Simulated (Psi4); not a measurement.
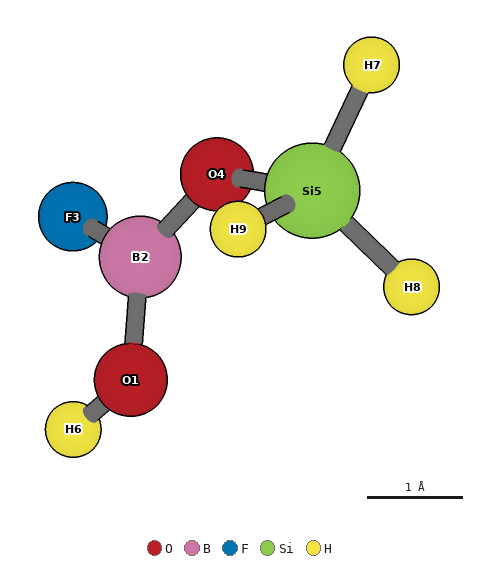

Fig. 1: The structure (ball-and-stick view, seen at a tilt; atoms are numbered from 1 in the order of the input). Bond lengths as drawn: B–F 1.33 Å, B–O 1.35 to 1.36 Å, H–O 0.96 Å, H–Si 1.48 Å and O–Si 1.65 Å.

Single-point calculation of BSiH4O2F (charge +1) (part 1 of 2)

BSiH4O2F, charge +1, multiplicity 2, computed with BLYP/6-31G*, UKS (Psi4 1.11).

The geometry is that of the parent species in another charge or spin state. The geometry comes from this level: PBE0-D4/def2-TZVP.

What the program printed
```
Psi4 1.11 release

   => Loading Basis Set <=

    Name: 6-31G*
    Role: ORBITAL
    Keyword: BASIS

         ---------------------------------------------------------
                                   SCF
                              UKS Reference
                        1 Threads,   2098 MiB Core
         ---------------------------------------------------------

  ==> Geometry <==

    Molecular point group: c1
    Full point group: C1

    Geometry (in Angstrom), charge = 1, multiplicity = 2:

       Center              X                  Y                   Z               Mass
    ------------   -----------------  -----------------  -----------------  -----------------
         O           -1.643608192840     0.121720339928     0.288875004604    15.994914619570
         B           -0.424908192840     0.722120339928     0.247575004604    11.009305360000
         F           -0.306808192840     2.015820339928     0.552775004604    18.998403162730
         O            0.679391807160     0.031920339928    -0.098924995396    15.994914619570
         SI           0.904691807160    -1.549879660072    -0.530124995396    27.976926534650
         H           -2.352008192840     0.714920339928     0.548975004604     1.007825032230
         H            2.352391807160    -1.708879660072    -0.796024995396     1.007825032230
         H            0.124991807160    -1.862579660072    -1.752924995396     1.007825032230
         H            0.488691807160    -2.445979660072     0.576675004604     1.007825032230

  Running in c1 symmetry.

  Rotational constants: A =      0.30896  B =      0.07639  C =      0.06260 [cm^-1]
  Rotational constants: A =   9262.27951  B =   2290.13969  C =   1876.68572 [MHz]
  Nuclear repulsion =  222.106225101530924

  Charge       = 1
  Multiplicity = 2
  Electrons    = 47
  Nalpha       = 24
  Nbeta        = 23

  ==> Algorithm <==

  SCF Algorithm Type is PK.
  DIIS enabled.
  MOM disabled.
  Fractional occupation disabled.
  Guess Type is SAD.
  Energy threshold   = 1.00e-09
  Density threshold  = 1.00e-06
  Integral threshold = 1.00e-12

  ==> Primary Basis <==

  Basis Set: 6-31G*
    Blend: 6-31G*
    Number of shells: 40
    Number of basis functions: 82
    Number of Cartesian functions: 87
    Spherical Harmonics?: true
    Max angular momentum: 2

  ==> DFT Potential <==

   => LibXC <=

    Version 7.1.2

   => Composite Functional: BLYP <=

    BLYP GGA Exchange-Correlation Functional

    Deriv               =              1
    GGA                 =           TRUE
    Meta                =          FALSE

    Exchange Hybrid     =          FALSE
    MP2 Hybrid          =          FALSE

   => Exchange Functionals <=

    1.0000     XC_GGA_X_B88

   => Correlation Functionals <=

    1.0000     XC_GGA_C_LYP

   => LibXC Density Thresholds  <==

    XC_GGA_C_LYP:  1.00E-14
    XC_GGA_X_B88:  1.00E-15

   => Molecular Quadrature <=

    Radial Scheme          =       TREUTLER
    Pruning Scheme         =           NONE
    Nuclear Scheme         =       TREUTLER

    Blocking Scheme        =         OCTREE
    BS radius alpha        =              1
    Pruning alpha          =              1
    Radial Points          =             99
    Spherical Points       =            590
    Total Points           =         499342
    Total Blocks           =           3572
    Max Points             =            256
    Max Functions          =             80
    Weights Tolerance      =       1.00E-15

  ==> Integral Setup <==

  Using in-core PK algorithm.
   Calculation information:
      Number of atoms:                   9
      Number of AO shells:              40
      Number of primitives:            103
      Number of atomic orbitals:        87
      Number of basis functions:        82

      Integral cutoff                 1.00e-12
      Number of threads:                 1

  Performing in-core PK
  Using 11583812 doubles for integral storage.
  We computed 296115 shell quartets total.
  Whereas there are 336610 unique shell quartets.

  ==> DiskJK: Disk-Based J/K Matrices <==

    J tasked:                  Yes
    K tasked:                   No
    wK tasked:                  No
    Memory [MiB]:              637
    Schwarz Cutoff:          1E-12

  Cached 100.0% of DFT collocation blocks in 0.914 [GiB].

  Minimum eigenvalue in the overlap matrix is 1.2327190428E-02.
  Reciprocal condition number of the overlap matrix is 2.8454121012E-03.
    Using symmetric orthogonalization.

  ==> Pre-Iterations <==

  SCF Guess: Superposition of Atomic Densities via on-the-fly atomic UHF (no occupation information).

   -------------------------
    Irrep   Nso     Nmo
   -------------------------
     A         82      82
   -------------------------
    Total      82      82
   -------------------------

  ==> Iterations <==

                        Total Energy        Delta E     RMS |[F,P]|

   @UKS iter SAD:  -566.58956621699156   -5.66590e+02   0.00000e+00
   @UKS iter   1:  -566.38712849110584    2.02438e-01   1.15861e-02 ADIIS/DIIS/SHIFT
   @UKS iter   2:  -566.18144497590254    2.05684e-01   1.51754e-02 ADIIS/DIIS/SHIFT
   @UKS iter   3:  -566.67354256188764   -4.92098e-01   5.17307e-03 ADIIS/DIIS/SHIFT
   @UKS iter   4:  -566.74219005747364   -6.86475e-02   1.66980e-03 ADIIS/DIIS/SHIFT
   @UKS iter   5:  -566.75201222281146   -9.82217e-03   3.85543e-04 ADIIS/DIIS/SHIFT
   @UKS iter   6:  -566.75269651524184   -6.84292e-04   1.89129e-04 ADIIS/DIIS/SHIFT
   @UKS iter   7:  -566.75286984912429   -1.73334e-04   1.12938e-04 ADIIS/DIIS/SHIFT
   @UKS iter   8:  -566.75294912255310   -7.92734e-05   5.44436e-05 DIIS/SHIFT
   @UKS iter   9:  -566.75298903374755   -3.99112e-05   3.13765e-05 DIIS/SHIFT
[... 62 lines of further cycles ...]
   @UKS iter  72:  -566.75308528642620    7.46127e-10   1.32145e-06 DIIS/SHIFT
   @UKS iter  73:  -566.75308528607241    3.53793e-10   1.41992e-06 DIIS/SHIFT
   @UKS iter  74:  -566.75308528677874   -7.06336e-10   1.38523e-06 DIIS/SHIFT
   @UKS iter  75:  -566.75308528751316   -7.34417e-10   1.34784e-06 DIIS/SHIFT
   @UKS iter  76:  -566.75308528940968   -1.89652e-09   1.17840e-06 DIIS/SHIFT
   @UKS iter  77:  -566.75308529019935   -7.89669e-10   1.14425e-06 DIIS/SHIFT
   @UKS iter  78:  -566.75308529067547   -4.76120e-10   1.14752e-06 DIIS/SHIFT
   @UKS iter  79:  -566.75308529125743   -5.81963e-10   1.13060e-06 DIIS/SHIFT
   @UKS iter  80:  -566.75308529228153   -1.02409e-09   1.05138e-06 DIIS/SHIFT
   @UKS iter  81:  -566.75308529312372   -8.42192e-10   9.83431e-07 DIIS/SHIFT
  Energy and wave function converged.

  ==> Post-Iterations <==

   Electrons on quadrature grid:
      Nalpha   =   23.9999995001 ; deviation = -4.999e-07
      Nbeta    =   22.9999995946 ; deviation = -4.054e-07
      Ntotal   =   46.9999990946 ; deviation = -9.054e-07

   @Spin Contamination Metric:   4.354233016E-03
   @S^2 Expected:                7.500000000E-01
   @S^2 Observed:                7.543542330E-01
   @S   Expected:                5.000000000E-01
   @S   Observed:                5.000000000E-01

    Orbital Energies [Eh]
    ---------------------

    Alpha Occupied:

       1A    -65.738898     2A    -24.490042     3A    -19.092317
       4A    -19.072078     5A     -6.855377     6A     -5.322080
       7A     -3.742756     8A     -3.741042     9A     -3.737368
      10A     -1.284609    11A     -1.205580    12A     -1.180808
      13A     -0.787190    14A     -0.746320    15A     -0.670872
      16A     -0.653030    17A     -0.641849    18A     -0.588907
      19A     -0.577846    20A     -0.570931    21A     -0.544050
      22A     -0.534494    23A     -0.520054    24A     -0.514755

    Alpha Virtual:

      25A      0.078074    26A      0.110747    27A      0.142136
      28A      0.157189    29A      0.162789    30A      0.178888
      31A      0.240854    32A      0.292348    33A      0.296918
      34A      0.314120    35A      0.367720    36A      0.407308
      37A      0.410262    38A      0.462649    39A      0.514441
      40A      0.577747    41A      0.602399    42A      0.612274
      43A      0.695333    44A      0.706645    45A      0.748253
      46A      0.833542    47A      0.868082    48A      0.921041
      49A      1.007679    50A      1.044455    51A      1.066700
      52A      1.089120    53A      1.102850    54A      1.138407
      55A      1.212648    56A      1.243655    57A      1.246261
      58A      1.283317    59A      1.350116    60A      1.370991
      61A      1.396696    62A      1.534850    63A      1.614913
      64A      1.632376    65A      1.695750    66A      1.717214
      67A      1.779393    68A      1.816836    69A      1.878282
      70A      1.884635    71A      1.990171    72A      2.014503
      73A      2.068315    74A      2.292311    75A      2.407561
      76A      2.414034    77A      2.469241    78A      2.710794
      79A      2.716928    80A      2.865970    81A      2.978308
      82A      3.230652

    Beta Occupied:

       1A    -65.738741     2A    -24.490171     3A    -19.084430
       4A    -19.066523     5A     -6.855878     6A     -5.321971
       7A     -3.742849     8A     -3.740295     9A     -3.737482
      10A     -1.284213    11A     -1.190912    12A     -1.166440
      13A     -0.781531    14A     -0.740894    15A     -0.658822
      16A     -0.649518    17A     -0.618784    18A     -0.583452
      19A     -0.566392    20A     -0.560350    21A     -0.519123
      22A     -0.517889    23A     -0.507037

    Beta Virtual:

      24A     -0.209406    25A      0.080428    26A      0.115317
      27A      0.147395    28A      0.166710    29A      0.168103
      30A      0.186552    31A      0.241981    32A      0.294232
      33A      0.302481    34A      0.315913    35A      0.368618
      36A      0.409532    37A      0.412285    38A      0.463062
      39A      0.514616    40A      0.579281    41A      0.609066
      42A      0.612451    43A      0.703804    44A      0.710288
      45A      0.751328    46A      0.836392    47A      0.874502
      48A      0.941954    49A      1.011601    50A      1.064328
      51A      1.084297    52A      1.095479    53A      1.133297
      54A      1.139004    55A      1.216242    56A      1.246598
      57A      1.256472    58A      1.292555    59A      1.352888
      60A      1.374438    61A      1.397652    62A      1.538062
      63A      1.616917    64A      1.641619    65A      1.706330
      66A      1.732317    67A      1.784442    68A      1.833188
      69A      1.881953    70A      1.888784    71A      1.992668
      72A      2.014683    73A      2.081203    74A      2.299558
      75A      2.418700    76A      2.421989    77A      2.471466
      78A      2.717171    79A      2.722368    80A      2.869853
      81A      2.981012    82A      3.231742

    Final Occupation by Irrep:
              A
    DOCC [    23 ]
    SOCC [     1 ]
    NA   [    24 ]
    NB   [    23 ]

  @UKS Final Energy:  -566.75308529312372

   => Energetics <=

    Nuclear Repulsion Energy =            222.1062251015309243
    One-Electron Energy =               -1214.1723822709755041
    Two-Electron Energy =                 479.1976822367377054
    DFT Exchange-Correlation Energy =     -53.8846103604169286
    Empirical Dispersion Energy =           0.0000000000000000
    VV10 Nonlocal Energy =                  0.0000000000000000
    Total Energy =                       -566.7530852931237177

  UHF NO Occupations:
  HONO-2 :   22  A 1.9993269
  HONO-1 :   23  A 1.9991967
  HONO-0 :   24  A 1.0000000
  LUNO+0 :   25  A 0.0008033
  LUNO+1 :   26  A 0.0006731
  LUNO+2 :   27  A 0.0005333
  LUNO+3 :   28  A 0.0000591

Computation Completed

Properties will be evaluated at   0.000000,   0.000000,   0.000000 [a0]

Properties computed using the SCF density matrix

 Multipole Moments:

 ------------------------------------------------------------------------------------
     Multipole            Electronic (a.u.)      Nuclear  (a.u.)        Total (a.u.)
 ------------------------------------------------------------------------------------
```

Cost: the Psi4 run behind this (9 atoms in its input) took 2.2 min of wall time on one thread of AMD EPYC 7R43 (Zen 3). Launch command: `psi4 -i job.inp -o job.out -n 1`. The host was shared with other jobs, which can slow a run.
